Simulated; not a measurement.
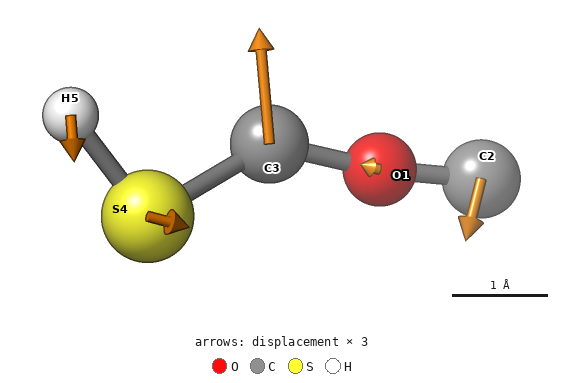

A relaxation of C₂HOS (multiplicity 2). The starting structure is drawn; orange arrows show the displacements, 3 times their true length. The two geometries are superimposed by the best rigid fit.

The picture is a ball-and-stick view, seen at a tilt.



These are results of an electronic-structure code, UKS PBE-D4/def2-SVP, not measurements. Set-up: force threshold 0.03 eV/Å; at most 250 steps.

### Which element moves most?

Carbon: up to 0.41 Å, against 0.17 Å for hydrogen.

### Describe the change and its energy.

Over 6 geometry steps the energy falls by 83.2 kJ/mol. Largest force component: 3.3 eV/Å at the start, 0.015 eV/Å at the end. The largest move after the best rigid fit is that of C3, 0.41 Å. By element the largest moves are C 0.41 Å, H 0.17 Å, S 0.17 Å, O 0.08 Å. Some distances before and after: C3–S4 1.639 → 1.763 Å, O1–C3 1.283 → 1.367 Å, O1–C2 1.168 → 1.215 Å, S4–H5 1.352 → 1.361 Å. Among the angles between lasting bonds that change: O1–C3–S4 139.9° → 107.1°, C3–S4–H5 99.6° → 92.3°, C2–O1–C3 172.8° → 167.3°.

Cost: the run behind this (5 atoms in its input) needed 12 s of wall time on 2 threads of Intel Xeon Platinum 8259CL. The command was `dft run in.yaml --threads 2 --pin off --events-out ev --progress --plain --max-ram 4352MiB`. The host was shared, and the program was a development build.
